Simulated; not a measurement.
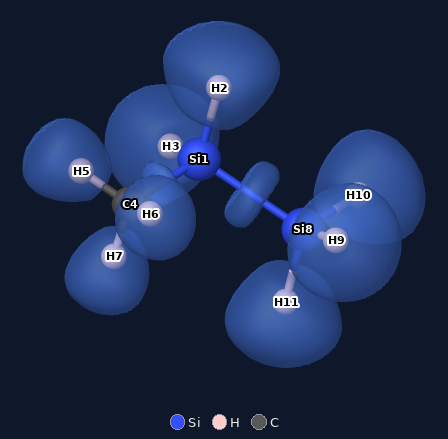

CH$_{8}$Si$_{2}$ (SiH2Me(SiH3)). Isosurface of the electron localisation function at 0.9 (blue), seen at a tilt. Only the valence region is drawn (cores and ρ < 0.01 e/Å³ removed).

Geometry: r2SCAN-D4/def2-SVP.

These are results of an electronic-structure code, RKS PBE0-D4/def2-TZVP, not measurements.

Input file:

```
crystal:
  periodic: [false, false, false]
  atoms:
    - {symbol: Si, position_ang: [0.698289, 0.177173, 0.490285]}
    - {symbol: H, position_ang: [0.731874, 0.153348, 1.987946]}
    - {symbol: H, position_ang: [2.117134, 0.171182, 0.009191]}
    - {symbol: C, position_ang: [-0.190780, 1.724925, -0.119532]}
    - {symbol: H, position_ang: [0.309683, 2.634928, 0.248032]}
    - {symbol: H, position_ang: [-1.234151, 1.746554, 0.232073]}
    - {symbol: H, position_ang: [-0.201739, 1.765505, -1.219972]}
    - {symbol: Si, position_ang: [-0.371758, -1.768726, -0.274532]}
    - {symbol: H, position_ang: [-1.774047, -1.829984, 0.246197]}
    - {symbol: H, position_ang: [0.350100, -3.001056, 0.170675]}
    - {symbol: H, position_ang: [-0.434614, -1.773860, -1.770363]}
basis:
  gaussian: {orbitals: def2-TZVP, initial_orbitals: start.molden}
hamiltonian: {xc: pbe0, dispersion: d4}
scf: {omitted_lower_state_checks: [starts]}
output: {orbitals: {seedname: orbitals}}
```

Launched as:

```sh
dft run in.yaml --threads 4 --pin off --events-out ev --progress --plain --max-ram 3916MiB
```

Describe the localisation domains.

Answer. The ELF exceeds this value in one region between bonded C–Si atoms (shared pairs), one region between bonded Si–Si atoms (shared pairs) and eight regions around hydrogen nuclei.

Values along some short contacts:
C–Si (1.89 Å): the ELF peaks at about 0.95 between the atoms; localised, covalent bonding. Si–Si (2.35 Å): the ELF peaks at about 1 between the atoms; a shared electron pair.

The PBE0-D4/def2-TZVP single point behind this (11 atoms in its input) took 1.9 s of wall time on 4 threads of Intel Xeon at 2.5 GHz. The host was shared with other jobs. The program was a development build.
